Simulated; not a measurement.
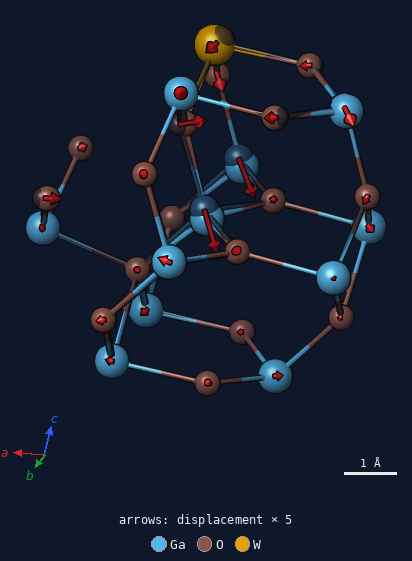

A relaxation of a defect cell of composition Ga$_{47}$O$_{72}$W (cell charge +3). The starting structure is drawn faded, the final one solid; red arrows show the displacements, 5 times their true length.

Style: ball-and-stick. Shown: the atoms within 4.2 Å of the atom that moves most (axes of the cell of the calculation (origin shifted)), from a free direction.

Theory: DFT, PBEsol, PAW, plane waves. Settings: plane-wave cutoff 420 eV; k-point mesh 1 × 1 × 1; mesh shifted by (0.25, 0.25, 0.25); no spin polarisation; atoms relaxed in a fixed cell; force threshold 0.03 eV/Å; at most 80 steps.

Atoms of which element are displaced furthest, and by how much?

Answer. Gallium: up to 0.19 Å, against 0.14 Å for oxygen.

What happened in the run?

Answer. The energy falls by 4.289 eV per cell of the calculation in 5 geometry steps. Largest force component: 3.3 eV/Å at the start, 0.022 eV/Å at the end. A Ga atom moves most: 0.19 Å along [−1 0 −2]. Largest moves by element: Ga 0.19 Å, O 0.14 Å, W 0.08 Å. The lattice vectors keep their values. Some distances before and after: Ga–O 1.795 → 1.958 Å, Ga–O 1.995 → 2.148 Å, Ga–O 1.801 → 1.938 Å, Ga–O 1.835 → 1.958 Å. Bond angles that change, for instance: O–Ga–O 107.4° → 97.2°, O–Ga–O 108.7° → 102.2°, O–Ga–O 106.6° → 112.9°. The run took 8.8 s on 1 × NVIDIA GB200 with 8 threads of Arm Neoverse-V2, peak memory 2.2 GiB.

Limits of the set-up: the cell is charged, on a uniform background, and energies carry no finite-size correction.
